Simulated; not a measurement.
Below: the Eliashberg function α²F against phonon energy of BaZnPd in the AlB2 type, space group P-6m2.

Method: DFT PBE, scalar-relativistic, plane waves, PAW; PAW set soft_1. Settings: cutoff 420 eV, 6×6×6 k-mesh, Methfessel-Paxton occupations, smearing width 0.2 eV, 12×12×12 scattering mesh, 3×3×2 q-mesh, PAW set soft 1. The program's warnings: eigensolver not converged and phonon interpolation lacks quadrupole term. The resistivity is not converged: the component that moves most changes by 27 % between the two finest meshes at 300 K. The structure is a hand-built model.

The structure was built from a prototype and need not be the compound's stable phase.

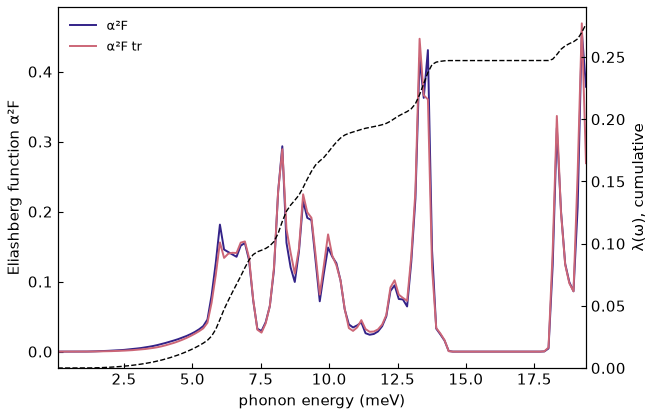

Eliashberg function α²F, plotted against phonon energy. The dashed line is the running λ.

What are the main numbers here, and why do they look so?

Twice the integral of α²F/ω over this curve gives λ = 0.28, half of it from below 8.90 meV. Distinct peaks of the Eliashberg function α²F (α²F) stand at 8.29, 13.31, 13.61, 18.32 and 19.24 meV; the one at 19.2 meV is strongest. λ = 2∫α²F(ω)/ω dω weights soft modes most: the lower half of the spectrum holds 44 % of the area but 60 % of λ.

The run (DFPT phonons and electron-phonon coupling, PBE, BaZnPd, 3 atoms, k-mesh 6×6×6, cutoff 420 eV, q-mesh 3×3×2, dense mesh 12×12×12) took 18 min on 4 threads of Arm Neoverse V1, shared host.

[Hosts, paths, dates, database ids (printed as entryN), source tags and the programs' standing remarks are cut or masked in the printed files.]
